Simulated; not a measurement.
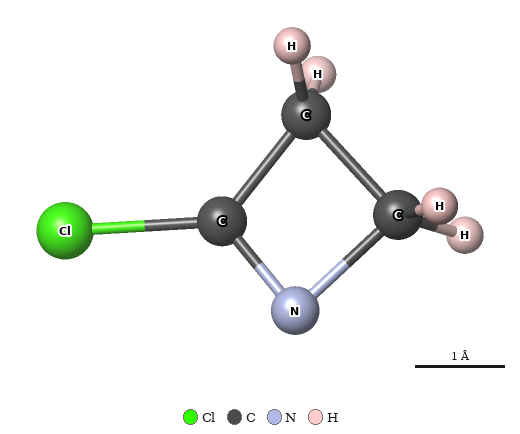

**Figure 1.** The structure as given in the input (ball-and-stick view, seen at a tilt). Bond lengths as drawn: C–C 1.53 to 1.57 Å, C–Cl 1.79 Å, C–H 1.10 Å and C–N 1.34 to 1.58 Å.

**C3H4ClN: nudged elastic band**

The run: nudged elastic band of C3H4ClN. Method and program: UKS r2SCAN-D4/STO-3G.

It belongs to a series of runs on one base structure; here: band between the two ends.

The input
```yaml
crystal:
  periodic: [false, false, false]
  atoms:
    - { symbol: Cl, position_ang: [-1.122929, -2.481675, -0.820395] }
    - { symbol: C, position_ang: [-0.221377, -0.985571, -0.424848] }
    - { symbol: "N", position_ang: [1.018163, -0.668909, -0.818863] }
    - { symbol: C, position_ang: [0.826138, 0.67521, -0.008165] }
    - { symbol: C, position_ang: [-0.623262, 0.227917, 0.412962] }
    - { symbol: H, position_ang: [0.875456, 1.555251, -0.673456] }
    - { symbol: H, position_ang: [1.556261, 0.755435, 0.816478] }
    - { symbol: H, position_ang: [-1.449131, 0.837812, 0.00959] }
    - { symbol: H, position_ang: [-0.770818, 0.038331, 1.489496] }
magnetization:
  spin_polarized: true
basis:
  gaussian: { orbitals: STO-3G }
hamiltonian:
  xc: r2scan
  dispersion: d4
neb:
  order_check: false
  images: 5
  f_tol: 0.05
  max_iterations: 60
  final_atoms:
    - { symbol: Cl, position_ang: [-1.47007879, -2.31231215, -0.6051811] }
    - { symbol: C, position_ang: [-0.5196335, -0.87044423, -0.16438039] }
    - { symbol: "N", position_ang: [0.49643619, -0.21492086, -1.03849818] }
    - { symbol: C, position_ang: [0.63473591, 0.7723338, 0.1777087] }
    - { symbol: C, position_ang: [-0.33998634, -0.12618642, 0.9519889] }
    - { symbol: H, position_ang: [0.27065939, 1.78898595, -0.06443154] }
    - { symbol: H, position_ang: [1.67704325, 0.80807595, 0.54837074] }
    - { symbol: H, position_ang: [-0.02117334, 0.29843595, -1.8228944] }
    - { symbol: H, position_ang: [-0.63950176, -0.190167, 2.00011627] }
  initial_path:
    images:
      - { positions_ang: [[-1.122929, -2.481675, -0.820395], [-0.221377, -0.985571, -0.424848], [1.018163, -0.668909, -0.818863], [0.826138, 0.67521, -0.008165], [-0.623262, 0.227917, 0.412962], [0.875456, 1.555251, -0.673456], [1.556261, 0.755435, 0.816478], [-1.449131, 0.837812, 0.00959], [-0.770818, 0.038331, 1.489496]] }
      - { positions_ang: [[-1.16938302, -2.41551403, -0.78214113], [-0.28824106, -0.95655732, -0.4038885], [0.9017764, -0.59723698, -0.81988055], [0.79633174, 0.69902085, 0.01005036], [-0.63679293, 0.22335756, 0.4685901], [0.7887606, 1.59955143, -0.61586929], [1.54234901, 0.75879296, 0.80401301], [-1.11434658, 0.64100474, -0.23407983], [-0.73195316, 0.00138179, 1.55600484]] }
      - { positions_ang: [[-1.21583703, -2.34935307, -0.74388726], [-0.35510512, -0.92754363, -0.38292901], [0.7853898, -0.52556495, -0.82089811], [0.76652547, 0.7228317, 0.02826572], [-0.65032385, 0.21879812, 0.5242182], [0.7020652, 1.64385185, -0.55828257], [1.52843702, 0.76215091, 0.79154801], [-0.77956217, 0.44419748, -0.47774966], [-0.69308833, -0.03556743, 1.62251368]] }
      - { positions_ang: [[-1.26229105, -2.2831921, -0.70563339], [-0.42196918, -0.89852995, -0.36196951], [0.6690032, -0.45389293, -0.82191566], [0.73671921, 0.74664255, 0.04648108], [-0.66385478, 0.21423868, 0.5798463], [0.61536981, 1.68815228, -0.50069586], [1.51452504, 0.76550887, 0.77908302], [-0.44477775, 0.24739022, -0.72141949], [-0.65422349, -0.07251664, 1.68902252]] }
      - { positions_ang: [[-1.33155363, -2.29289878, -0.67214929], [-0.45452395, -0.88916804, -0.29610647], [0.61148086, -0.37423557, -0.89410983], [0.70272477, 0.7552063, 0.09022362], [-0.55589864, 0.10076365, 0.70389383], [0.50046634, 1.72176351, -0.35527442], [1.56869777, 0.7796979, 0.70217893], [-0.30357628, 0.26440546, -1.0885778], [-0.64931624, -0.11173343, 1.79272043]] }
      - { positions_ang: [[-1.40081621, -2.30260547, -0.6386652], [-0.48707873, -0.87980613, -0.23024343], [0.55395853, -0.29457822, -0.96630401], [0.66873034, 0.76377005, 0.13396616], [-0.44794249, -0.01271138, 0.82794137], [0.38556287, 1.75537473, -0.20985298], [1.62287051, 0.79388692, 0.62527483], [-0.16237481, 0.28142071, -1.4557361], [-0.644409, -0.15095021, 1.89641835]] }
      - { positions_ang: [[-1.47007879, -2.31231215, -0.6051811], [-0.5196335, -0.87044423, -0.16438039], [0.49643619, -0.21492086, -1.03849818], [0.63473591, 0.7723338, 0.1777087], [-0.33998634, -0.12618642, 0.9519889], [0.27065939, 1.78898595, -0.06443154], [1.67704325, 0.80807595, 0.54837074], [-0.02117334, 0.29843595, -1.8228944], [-0.63950176, -0.190167, 2.00011627]] }
```

Run as:
```bash
dft run input.yaml --threads 1 --pin off --max-ram 2048MiB --backend cpu --events-out ev --progress --plain --runs-dir out
```

What the program printed
```
Engine: dft, x86_64-unknown-linux-gnu
Functional definition: r2SCAN
  parameter k0 = 0.174
  parameter k1 = 0.065
  parameter a1 = 4.9479
  exchange = r2scan_x(k0 = k0, k1 = k1, a1 = a1)
  correlation = r2scan_c
483 factors; integrals over basis functions are off by at most 8.3e-6 eV
mean field evaluation 1: about -16988.1757 eV, gradient 2.2e1 eV
mean field evaluation 2: about -16975.9024 eV, gradient 4.9e1 eV
mean field evaluation 4: about -16990.9238 eV, gradient 9.5e-1 eV
mean field evaluation 8: about -16990.8232 eV, gradient 2.6e-2 eV
mean field -16990.82322666 eV, -624.4012367862 hartree, gradient 2.8e-5 eV, S^2 0.000000; 0 other end points of the search recorded, 0 dependent functions left out
the calculation of the forces begins
reference -16990.82323212 eV, -624.4012369866 hartree; 23, 23 occupied and 10, 10 virtual orbitals, 483 factors
487 factors; integrals over basis functions are off by at most 1.6e-5 eV
mean field evaluation 16: about -16986.2063 eV, gradient 2.6e1 eV
mean field -16989.96701226 eV, -624.3697714873 hartree, gradient 5.0e-5 eV, S^2 0.000000; 0 other end points of the search recorded, 0 dependent functions left out
[... from here on the field's lines of each further geometry are left out, up to the last ...]
NEB iter   1: max|band force component| = 1.300e1 eV/Å  barrier→ = 9.0465 eV  barrier← = 8.1910 eV  Δτ_max = 0.1963 Å  (215 SCF iters)
NEB iter   2: max|band force component| = 3.604e0 eV/Å  barrier→ = 6.2824 eV  barrier← = 5.4268 eV  Δτ_max = 0.1828 Å  (175 SCF iters)
NEB iter   3: max|band force component| = 3.054e0 eV/Å  barrier→ = 5.8937 eV  barrier← = 5.0381 eV  Δτ_max = 0.1234 Å  (161 SCF iters)
NEB iter   4: max|band force component| = 1.431e0 eV/Å  barrier→ = 5.3800 eV  barrier← = 4.5244 eV  Δτ_max = 0.1398 Å  (172 SCF iters)
NEB iter   5: max|band force component| = 1.657e0 eV/Å  barrier→ = 5.0017 eV  barrier← = 4.1461 eV  Δτ_max = 0.0996 Å  (195 SCF iters)
NEB iter   6: max|band force component| = 2.354e0 eV/Å  barrier→ = 4.4145 eV  barrier← = 3.5589 eV  Δτ_max = 0.0505 Å  (160 SCF iters)
NEB iter   7: max|band force component| = 2.024e0 eV/Å  barrier→ = 4.1144 eV  barrier← = 3.2588 eV  Δτ_max = 0.1001 Å  (148 SCF iters)
NEB iter   8: max|band force component| = 2.030e0 eV/Å  barrier→ = 3.5699 eV  barrier← = 2.7143 eV  Δτ_max = 0.1929 Å  (156 SCF iters)
NEB iter   9: max|band force component| = 1.758e0 eV/Å  barrier→ = 4.2578 eV  barrier← = 3.4022 eV  Δτ_max = 0.1944 Å  (172 SCF iters)
NEB iter  10: max|band force component| = 2.938e0 eV/Å  barrier→ = 4.7172 eV  barrier← = 3.8616 eV  Δτ_max = 0.1190 Å  (237 SCF iters)
NEB iter  11: max|band force component| = 2.333e0 eV/Å  barrier→ = 4.5177 eV  barrier← = 3.6621 eV  Δτ_max = 0.1672 Å  (162 SCF iters)
NEB iter  12: max|band force component| = 9.708e-1 eV/Å  barrier→ = 4.2669 eV  barrier← = 3.4113 eV  Δτ_max = 0.1747 Å  (159 SCF iters)
NEB iter  13: max|band force component| = 1.908e0 eV/Å  barrier→ = 4.3237 eV  barrier← = 3.4681 eV  Δτ_max = 0.0878 Å  (159 SCF iters)
NEB iter  14: max|band force component| = 7.591e-1 eV/Å  barrier→ = 4.0861 eV  barrier← = 3.2305 eV  Δτ_max = 0.1362 Å  (158 SCF iters)
NEB iter  15: max|band force component| = 1.314e0 eV/Å  barrier→ = 3.9145 eV  barrier← = 3.0589 eV  Δτ_max = 0.0694 Å  (154 SCF iters)
NEB iter  16: max|band force component| = 1.310e0 eV/Å  barrier→ = 3.6700 eV  barrier← = 2.8144 eV  Δτ_max = 0.1376 Å  (155 SCF iters)
NEB iter  17: max|band force component| = 1.060e0 eV/Å  barrier→ = 3.5082 eV  barrier← = 2.6526 eV  Δτ_max = 0.1809 Å  (153 SCF iters)
NEB iter  18: max|band force component| = 7.185e-1 eV/Å  barrier→ = 3.2771 eV  barrier← = 2.4215 eV  Δτ_max = 0.2000 Å  (154 SCF iters)
NEB iter  19: max|band force component| = 6.987e-1 eV/Å  barrier→ = 3.5210 eV  barrier← = 2.6654 eV  Δτ_max = 0.1913 Å  (161 SCF iters)
NEB iter  20: max|band force component| = 1.708e0 eV/Å  barrier→ = 4.1475 eV  barrier← = 3.2919 eV  CI = image 2  Δτ_max = 0.1970 Å  (158 SCF iters)
NEB iter  21: max|band force component| = 2.192e0 eV/Å  barrier→ = 3.7189 eV  barrier← = 2.8633 eV  CI = image 2  Δτ_max = 0.2000 Å  (153 SCF iters)
NEB iter  22: max|band force component| = 3.227e0 eV/Å  barrier→ = 3.8705 eV  barrier← = 3.0149 eV  CI = image 2  Δτ_max = 0.1516 Å  (160 SCF iters)
NEB iter  23: max|band force component| = 3.244e0 eV/Å  barrier→ = 4.3165 eV  barrier← = 3.4609 eV  CI = image 2  Δτ_max = 0.2000 Å  (159 SCF iters)
NEB iter  24: max|band force component| = 2.151e0 eV/Å  barrier→ = 4.2558 eV  barrier← = 3.4002 eV  CI = image 2  Δτ_max = 0.1004 Å  (326 SCF iters)
NEB iter  25: max|band force component| = 1.182e0 eV/Å  barrier→ = 4.3658 eV  barrier← = 3.5102 eV  CI = image 2  Δτ_max = 0.1005 Å  (203 SCF iters)
NEB iter  26: max|band force component| = 1.958e0 eV/Å  barrier→ = 4.3430 eV  barrier← = 3.4874 eV  CI = image 2  Δτ_max = 0.1986 Å  (184 SCF iters)
NEB iter  27: max|band force component| = 2.507e0 eV/Å  barrier→ = 4.3327 eV  barrier← = 3.4771 eV  CI = image 2  Δτ_max = 0.0978 Å  (166 SCF iters)
NEB iter  28: max|band force component| = 4.278e0 eV/Å  barrier→ = 4.3732 eV  barrier← = 3.5176 eV  CI = image 5  Δτ_max = 0.1993 Å  (162 SCF iters)
NEB iter  29: max|band force component| = 4.699e0 eV/Å  barrier→ = 4.9082 eV  barrier← = 4.0526 eV  CI = image 5  Δτ_max = 0.2000 Å  (186 SCF iters)
NEB iter  30: max|band force component| = 6.761e0 eV/Å  barrier→ = 4.6228 eV  barrier← = 3.7672 eV  CI = image 5  Δτ_max = 0.2000 Å  (199 SCF iters)
NEB iter  31: max|band force component| = 2.165e0 eV/Å  barrier→ = 4.1404 eV  barrier← = 3.2848 eV  CI = image 5  Δτ_max = 0.1889 Å  (169 SCF iters)
NEB iter  32: max|band force component| = 1.649e0 eV/Å  barrier→ = 4.0334 eV  barrier← = 3.1778 eV  CI = image 5  Δτ_max = 0.2000 Å  (198 SCF iters)
NEB iter  33: max|band force component| = 6.038e-1 eV/Å  barrier→ = 4.1008 eV  barrier← = 3.2452 eV  CI = image 5  Δτ_max = 0.1990 Å  (166 SCF iters)
NEB iter  34: max|band force component| = 8.392e-1 eV/Å  barrier→ = 4.0923 eV  barrier← = 3.2367 eV  CI = image 5  Δτ_max = 0.0995 Å  (160 SCF iters)
NEB iter  35: max|band force component| = 3.881e-1 eV/Å  barrier→ = 4.0838 eV  barrier← = 3.2282 eV  CI = image 5  Δτ_max = 0.2000 Å  (158 SCF iters)
NEB iter  36: max|band force component| = 5.877e-1 eV/Å  barrier→ = 4.0808 eV  barrier← = 3.2252 eV  CI = image 5  Δτ_max = 0.0996 Å  (162 SCF iters)
NEB iter  37: max|band force component| = 4.349e-1 eV/Å  barrier→ = 4.0780 eV  barrier← = 3.2224 eV  CI = image 5  Δτ_max = 0.1001 Å  (157 SCF iters)
NEB iter  38: max|band force component| = 3.750e-1 eV/Å  barrier→ = 4.0773 eV  barrier← = 3.2217 eV  CI = image 5  Δτ_max = 0.1005 Å  (158 SCF iters)
NEB iter  39: max|band force component| = 2.053e-1 eV/Å  barrier→ = 4.0772 eV  barrier← = 3.2216 eV  CI = image 5  Δτ_max = 0.1693 Å  (147 SCF iters)
NEB iter  40: max|band force component| = 3.266e-1 eV/Å  barrier→ = 4.0772 eV  barrier← = 3.2216 eV  CI = image 5  Δτ_max = 0.0332 Å  (155 SCF iters)
NEB iter  41: max|band force component| = 2.153e-1 eV/Å  barrier→ = 4.0772 eV  barrier← = 3.2216 eV  CI = image 5  Δτ_max = 0.0074 Å  (147 SCF iters)
NEB iter  42: max|band force component| = 5.552e-2 eV/Å  barrier→ = 4.0772 eV  barrier← = 3.2216 eV  CI = image 5  Δτ_max = 0.0022 Å  (125 SCF iters)
the calculation of the forces begins
reference -16989.57781638 eV, -624.3554688023 hartree; 23, 23 occupied and 10, 10 virtual orbitals, 492 factors
489 factors; integrals over basis functions are off by at most 1.7e-5 eV
mean field evaluation 1824: about -16986.6086 eV, gradient 9.4e-3 eV
mean field -16986.74629473 eV, -624.2514123010 hartree, gradient 3.3e-5 eV, S^2 0.521259; 3 other end points of the search recorded, 0 dependent functions left out
the calculation of the forces begins
reference -16986.74630030 eV, -624.2514125059 hartree; 23, 23 occupied and 10, 10 virtual orbitals, 489 factors
NEB iter  43: max|band force component| = 1.475e-2 eV/Å  barrier→ = 4.0772 eV  barrier← = 3.2216 eV  CI = image 5  Δτ_max = 0.0000 Å  (404 SCF iters)
```

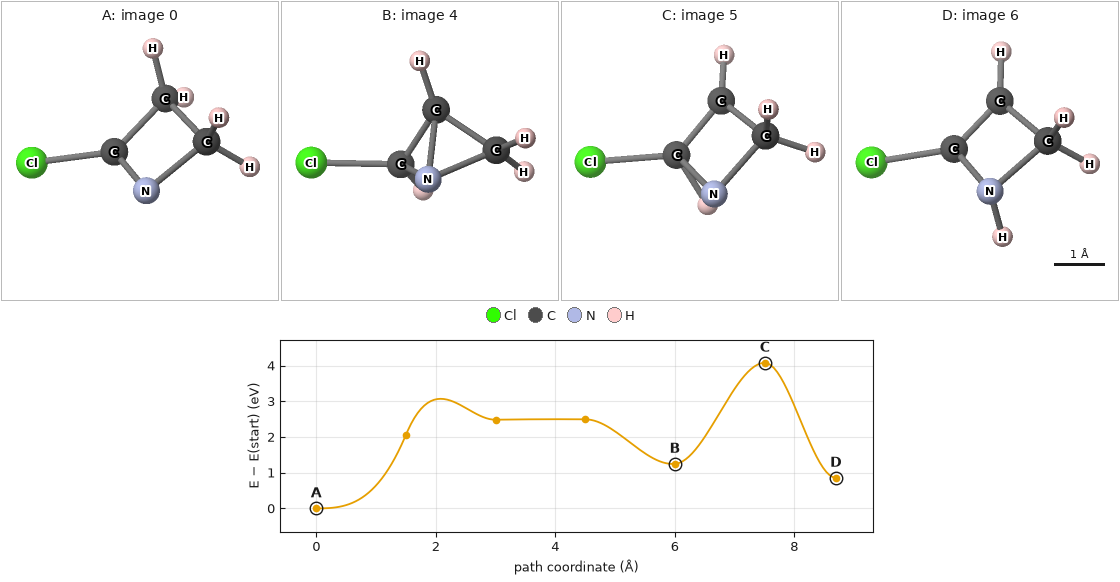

**Figure 2.** Images of the last band (counted from 0; ball-and-stick, seen at a tilt) above the energy along the path; the line is a cubic interpolation that uses the forces. The highest image is number 5, 4.077 eV above the start and 3.222 eV above the end (the climbing image); the end lies 0.856 eV above the start. The path is 8.70 Å long. The band converged in 43 iterations.

```
Total energy: -16986.79224042 eV, -624.2531007742 hartree
Atom 0 at    -1.232203    -2.406481    -0.648498 Å, force     0.000056     0.000728     0.000044 eV/Å
Atom 1 at    -0.495207    -0.786916    -0.355986 Å, force     0.000124    -0.000170     0.002272 eV/Å
Atom 2 at     0.738974    -0.147004    -1.124103 Å, force     0.001549    -0.000791    -0.000880 eV/Å
Atom 3 at     0.747503     0.779906     0.165540 Å, force    -0.002763    -0.000586    -0.000108 eV/Å
Atom 4 at    -0.376611    -0.003596     0.830968 Å, force     0.000899    -0.000514    -0.000436 eV/Å
Atom 5 at     0.601854     1.855435    -0.046138 Å, force     0.000204     0.000303     0.000176 eV/Å
Atom 6 at     1.729703     0.614641     0.651693 Å, force     0.000009    -0.000016    -0.000292 eV/Å
Atom 7 at    -0.726687    -0.002804    -1.280055 Å, force    -0.000051     0.001164    -0.000745 eV/Å
Atom 8 at    -0.898824     0.050620     1.789377 Å, force    -0.000026    -0.000117    -0.000031 eV/Å
Dipole moment:    -0.009417     0.506997     0.287761 e Å
this run last wrote the band of iteration 43 to [file]
```

The last band as extended XYZ (Å, eV, eV/Å)
```
9
Properties=species:S:1:pos:R:3:forces:R:3 image=0 energy=-16990.86945
Cl   -1.1229   -2.4817   -0.8204    0.0035   0.0048   0.0014
C    -0.2214   -0.9856   -0.4248   -0.0110   0.0042   0.0060
N     1.0182   -0.6689   -0.8189    0.0058  -0.0075  -0.0064
C     0.8261    0.6752   -0.0082    0.0039   0.0065  -0.0037
C    -0.6233    0.2279    0.4130    0.0006  -0.0119  -0.0018
H     0.8755    1.5553   -0.6735    0.0000   0.0042   0.0003
H     1.5563    0.7554    0.8165    0.0003  -0.0009   0.0028
H    -1.4491    0.8378    0.0096   -0.0001  -0.0005  -0.0016
H    -0.7708    0.0383    1.4895   -0.0029   0.0010   0.0031
9
Properties=species:S:1:pos:R:3:forces:R:3 image=1 energy=-16988.80435
Cl   -0.7264   -2.5881   -0.4244   -0.5843  -0.6081  -0.4414
C    -0.2542   -0.8907   -0.4529    1.6724  -1.1513   0.0997
N     0.6536   -0.2647   -1.2335    0.7371  -1.2187   0.0612
C     0.8125    0.7007    0.0186   -0.5617   0.3631  -0.4134
C    -0.6535    0.2760    0.4388   -0.8918   0.0666  -0.9394
H     1.1589    1.7434   -0.0730   -0.4742   0.3107  -0.6539
H     1.5928    0.1394    0.5963   -0.7477   0.6124   0.3262
H    -1.4927    0.3951   -0.3640    0.8634   2.6585   1.9886
H    -1.0025    0.4427    1.4770   -0.0133  -1.0332  -0.0277
9
Properties=species:S:1:pos:R:3:forces:R:3 image=2 energy=-16988.38580
Cl   -0.4333   -2.4158   -0.3586    0.0354   0.0018  -0.0009
C    -0.7218   -0.5598   -0.5289   -0.0035  -0.0151   0.0042
N     0.4797    0.1519   -1.2304   -0.0189   0.0325  -0.0141
C     0.9514    0.6243    0.2006    0.0042  -0.0058   0.0027
C    -0.4244    0.2266    0.7138    0.0015  -0.0012   0.0015
H     1.2270    1.6966    0.2169    0.0189  -0.0042   0.0245
H     1.7979    0.0153    0.5779   -0.0014  -0.0326  -0.0121
H    -1.6925   -0.4721   -1.0607   -0.0141  -0.0171   0.0112
H    -1.0955    0.6868    1.4522   -0.0221   0.0416  -0.0171
9
Properties=species:S:1:pos:R:3:forces:R:3 image=3 energy=-16988.37486
Cl   -0.9941   -2.3743   -0.3903   -0.0062   0.0005  -0.0001
C    -0.6619   -0.5536   -0.5845    0.0002   0.0000   0.0002
N     0.8260   -0.2697   -0.9967    0.0030  -0.0042   0.0022
C     0.8872    0.7508    0.2043   -0.0008   0.0008  -0.0001
C    -0.4673    0.2474    0.6906    0.0000   0.0004  -0.0006
H     0.9025    1.7947   -0.1692   -0.0027   0.0008  -0.0044
H     1.7697    0.5821    0.8528   -0.0001   0.0054   0.0022
H    -1.4008   -0.1922   -1.3339    0.0025   0.0032  -0.0022
H    -0.7729   -0.0314    1.7096    0.0039  -0.0068   0.0028
9
Properties=species:S:1:pos:R:3:forces:R:3 image=4 energy=-16989.62204
Cl   -1.4200   -2.2021   -0.7462    0.0089   0.0744   0.0061
C    -0.6437   -0.5669   -0.6081   -0.0765   0.1311  -0.1474
N     0.8714   -0.6068   -0.2720    0.0619  -0.1653   0.3142
C     0.7967    0.8824    0.1933    0.0487   0.0224   0.0296
C    -0.2177   -0.0700    0.7407    0.0276   0.0376  -0.0644
H     0.4820    1.6794   -0.4997    0.0359  -0.0700  -0.1580
H     1.6659    1.1180    0.8200   -0.0180   0.1495   0.1275
H    -0.9808    0.1265   -1.3998   -0.2383  -0.0042  -0.0633
H    -0.4652   -0.4067    1.7546    0.1498  -0.1755  -0.0443
9
Properties=species:S:1:pos:R:3:forces:R:3 image=5 energy=-16986.79224
Cl   -1.2322   -2.4065   -0.6485    0.0001   0.0007   0.0000
C    -0.4952   -0.7869   -0.3560    0.0001  -0.0002   0.0023
N     0.7390   -0.1470   -1.1241    0.0015  -0.0008  -0.0009
C     0.7475    0.7799    0.1655   -0.0028  -0.0006  -0.0001
C    -0.3766   -0.0036    0.8310    0.0009  -0.0005  -0.0004
H     0.6019    1.8554   -0.0461    0.0002   0.0003   0.0002
H     1.7297    0.6146    0.6517    0.0000   0.0000  -0.0003
H    -0.7267   -0.0028   -1.2801   -0.0001   0.0012  -0.0007
H    -0.8988    0.0506    1.7894    0.0000  -0.0001   0.0000
9
Properties=species:S:1:pos:R:3:forces:R:3 image=6 energy=-16990.01385
Cl   -1.4701   -2.3123   -0.6052   -0.0008  -0.0007  -0.0006
C    -0.5196   -0.8704   -0.1644    0.0016   0.0046  -0.0001
N     0.4964   -0.2149   -1.0385   -0.0051  -0.0024  -0.0129
C     0.6347    0.7723    0.1777   -0.0005   0.0064   0.0083
C    -0.3400   -0.1262    0.9520   -0.0046  -0.0125   0.0049
H     0.2707    1.7890   -0.0644    0.0002   0.0003   0.0013
H     1.6770    0.8081    0.5484    0.0000   0.0009   0.0001
H    -0.0212    0.2984   -1.8229    0.0053  -0.0035  -0.0007
H    -0.6395   -0.1902    2.0001    0.0037   0.0070  -0.0003
```

Key numbers

- outcome: converged
- highest image above the start: 4.077 eV
- highest image above the end: 3.222 eV
- hardware: 1 thread of an x86-64 CPU, shared host
- wall time: 8.8 min
- peak memory: 0.18 GiB

Notes

⟨S²⟩ is 0.52 against 0.00 for a pure state: the solution is spin-contaminated. Whether the highest image is a saddle point, and of what order, was not checked.
